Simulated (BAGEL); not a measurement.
**HF/6-31G(d) (density fitting with qzvpp-jkfit, spherical functions) run of C3H4FN (SMILES N#CCCF)**

Aim: the energy change on altering one bond length of C3H4FN at HF/6-31G* (density fitting with qzvpp-jkfit, spherical functions), from 2 runs. 

The calculation is run with BAGEL 1.2.2.

25 further runs of the same task are left out: 2 that didn't finish, 23 set aside as unsound or not needed.

**1. The structure to begin with**

C3H4FN: 9 atoms, total charge 0, spin state singlet. SMILES: `N#CCCF`. The coordinates come from a GFN2-xTB relaxation. This is one conformer, not always the lowest.

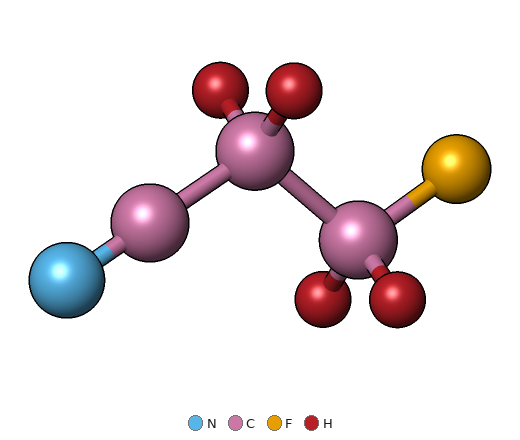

Viewed from a chosen angle; nitrogen blue, carbon pink, fluorine amber, hydrogen red.

**2. The energy at HF/6-31G(d) (density fitting with qzvpp-jkfit, spherical functions)**

job.json

```json
{ "bagel" : [

{
  "title" : "molecule",
  "basis" : "6-31gs.json",
  "df_basis" : "qzvpp-jkfit",
  "angstrom" : "true",
  "geometry" : [
    { "atom" : "N", "xyz" : [      -1.148140,       1.962970,       1.293650 ] },
    { "atom" : "C", "xyz" : [      -0.476170,       1.103940,       0.954330 ] },
    { "atom" : "C", "xyz" : [       0.368960,       0.021630,       0.519890 ] },
    { "atom" : "C", "xyz" : [      -0.085650,      -0.507720,      -0.841540 ] },
    { "atom" : "F", "xyz" : [       0.736810,      -1.532580,      -1.227670 ] },
    { "atom" : "H", "xyz" : [       1.400560,       0.379370,       0.451330 ] },
    { "atom" : "H", "xyz" : [       0.328700,      -0.782560,       1.260780 ] },
    { "atom" : "H", "xyz" : [      -1.103020,      -0.910350,      -0.796110 ] },
    { "atom" : "H", "xyz" : [      -0.022050,       0.265290,      -1.614670 ] }
  ]
},

{
  "title" : "hf"
},

{
  "title" : "print",
  "file" : "orbitals.molden",
  "orbitals" : "true"
}

]}
```

The basis set 6-31G* is read from a file made from the Basis Set Exchange's data (not shown).

The run is started by

```sh
$ BAGEL_NUM_THREADS=1 BAGEL job.json > job.out
```

Log:

```text
* using 1 threads per process

  ===============================================================
  ===============================================================

  *** Geometry ***

  { "atom" : "N", "xyz" : [     -2.169670,      3.709476,      2.444644 ] },
  { "atom" : "C", "xyz" : [     -0.899831,      2.086144,      1.803422 ] },
  { "atom" : "C", "xyz" : [      0.697233,      0.040875,      0.982450 ] },
  { "atom" : "C", "xyz" : [     -0.161855,     -0.959452,     -1.590280 ] },
  { "atom" : "F", "xyz" : [      1.392369,     -2.896156,     -2.319960 ] },
  { "atom" : "H", "xyz" : [      2.646675,      0.716905,      0.852890 ] },
  { "atom" : "H", "xyz" : [      0.621153,     -1.478824,      2.382529 ] },
  { "atom" : "H", "xyz" : [     -2.084406,     -1.720312,     -1.504430 ] },
  { "atom" : "H", "xyz" : [     -0.041668,      0.501325,     -3.051284 ] },

  Number of auxiliary basis functions:      451

  Since a DF basis is specified, we compute 2- and 3-index integrals:
    o Being stored without compression. Storage requirement is 0.022 GB

  Number of basis functions:       78
  Number of electrons      :       38

    * METHOD: MOLECULE                             0.20

  *** RHF ***

  === Nuclear Repulsion ===
   152.9597143854

      * DIIS with orbital gradients will be used.

  === RHF iteration (6-31gs.json) ===
      0       -269.55219448          0.02290968           0.05
      1       -269.67090350          0.01915383           0.04
      2       -269.80056456          0.00246861           0.04
      3       -269.80357444          0.00104767           0.05
      4       -269.80406748          0.00020572           0.04
      5       -269.80409653          0.00008453           0.04
      6       -269.80410088          0.00002278           0.05
      7       -269.80410129          0.00000609           0.05
      8       -269.80410131          0.00000359           0.05
      9       -269.80410131          0.00000075           0.04
     10       -269.80410131          0.00000029           0.05
     11       -269.80410131          0.00000011           0.05
     12       -269.80410131          0.00000006           0.05
     13       -269.80410131          0.00000003           0.05
     14       -269.80410131          0.00000001           0.05
     15       -269.80410131          0.00000001           0.05
    * SCF iteration converged.

    * Permanent dipole moment:
           (   -0.460483,     0.607221,     0.257080) a.u.

    * METHOD: HF                                   0.86

    * METHOD: PRINT                                0.02

  ===============================================================
```

Wall time 1.2 s (1 thread of Arm Neoverse V1, shared host); peak memory 0.1 GiB.

**3. The distorted shape**

input.json

```json
{ "bagel": [

{
  "title": "molecule",
  "basis": "6-31gs.json",
  "df_basis": "qzvpp-jkfit",
  "angstrom": "true",
  "geometry": [
    { "atom": "N", "xyz": [      -1.271527,       2.116722,       1.351578 ] },
    { "atom": "C", "xyz": [      -0.599557,       1.257692,       1.012258 ] },
    { "atom": "C", "xyz": [       0.245573,       0.175382,       0.577818 ] },
    { "atom": "C", "xyz": [      -0.209037,      -0.353968,      -0.783612 ] },
    { "atom": "F", "xyz": [       0.736810,      -1.532580,      -1.227670 ] },
    { "atom": "H", "xyz": [       1.277173,       0.533122,       0.509258 ] },
    { "atom": "H", "xyz": [       0.205313,      -0.628808,       1.318708 ] },
    { "atom": "H", "xyz": [      -1.226407,      -0.756598,      -0.738182 ] },
    { "atom": "H", "xyz": [      -0.145437,       0.419042,      -1.556742 ] }
  ]
},

{ "title": "hf" },

{ "title": "print", "file": "orbitals.molden", "orbitals": "true" }

]}
```

The basis set 6-31G* is read from a file made from the Basis Set Exchange's data (not shown).

The run is started by

```sh
$ BAGEL_NUM_THREADS=1 BAGEL input.json > input.out
```

Log:

```text
* using 1 threads per process

  ===============================================================
  ===============================================================

  *** Geometry ***

  { "atom" : "N", "xyz" : [     -2.402838,      4.000025,      2.554112 ] },
  { "atom" : "C", "xyz" : [     -1.132999,      2.376693,      1.912890 ] },
  { "atom" : "C", "xyz" : [      0.464066,      0.331424,      1.091918 ] },
  { "atom" : "C", "xyz" : [     -0.395023,     -0.668903,     -1.480812 ] },
  { "atom" : "F", "xyz" : [      1.392369,     -2.896156,     -2.319960 ] },
  { "atom" : "H", "xyz" : [      2.413507,      1.007455,      0.962358 ] },
  { "atom" : "H", "xyz" : [      0.387985,     -1.188275,      2.491997 ] },
  { "atom" : "H", "xyz" : [     -2.317573,     -1.429763,     -1.394962 ] },
  { "atom" : "H", "xyz" : [     -0.274836,      0.791875,     -2.941816 ] },

  Number of auxiliary basis functions:      451

  Since a DF basis is specified, we compute 2- and 3-index integrals:
    o Being stored without compression. Storage requirement is 0.022 GB

  Number of basis functions:       78
  Number of electrons      :       38

    * METHOD: MOLECULE                             0.20

  *** RHF ***

  === Nuclear Repulsion ===
   148.2227129182

      * DIIS with orbital gradients will be used.

  === RHF iteration (6-31gs.json) ===
      0       -269.49380632          0.02432816           0.05
      1       -269.61467244          0.02102894           0.05
      2       -269.77646739          0.00242626           0.05
      3       -269.77967711          0.00107358           0.05
      4       -269.78019581          0.00024480           0.05
      5       -269.78023751          0.00009962           0.05
      6       -269.78024409          0.00002780           0.05
      7       -269.78024485          0.00000765           0.05
      8       -269.78024488          0.00000489           0.05
      9       -269.78024489          0.00000128           0.05
     10       -269.78024489          0.00000059           0.05
     11       -269.78024489          0.00000021           0.05
     12       -269.78024489          0.00000009           0.04
     13       -269.78024489          0.00000003           0.04
     14       -269.78024489          0.00000001           0.05
     15       -269.78024489          0.00000001           0.05
    * SCF iteration converged.

    * Permanent dipole moment:
           (   -0.235134,     0.293684,     0.104431) a.u.

    * METHOD: HF                                   0.87

    * METHOD: PRINT                                0.02

  ===============================================================
```

Wall time 1.2 s (1 thread of Arm Neoverse V1, shared host); peak memory 0.1 GiB.

**4. Summary of results**

Level: HF/6-31G* (density fitting with qzvpp-jkfit, spherical functions).

| quantity | value |
| --- | --- |
| first shape: total energy | -269.80410 Eh |
| first shape: dipole moment | 2.04 D |
| first shape: HOMO energy | -12.77 eV |
| first shape: LUMO energy | 5.08 eV |
| first shape: HOMO–LUMO gap | 17.86 eV |
| distorted shape: total energy | -269.78024 Eh |
| distorted shape: dipole moment | 0.99 D |
| distorted shape: HOMO energy | -13.01 eV |
| distorted shape: LUMO energy | 4.43 eV |
| distorted shape: HOMO–LUMO gap | 17.44 eV |
| energy change with the C4–F5 bond stretched from 1.370 to 1.575 Å | 0.649 eV |

What this shows: With the C4–F5 bond stretched from 1.370 to 1.575 Å the energy rises by 0.65 eV (62.6 kJ/mol). The first shape isn't relaxed at this level, so the change isn't measured from a minimum.
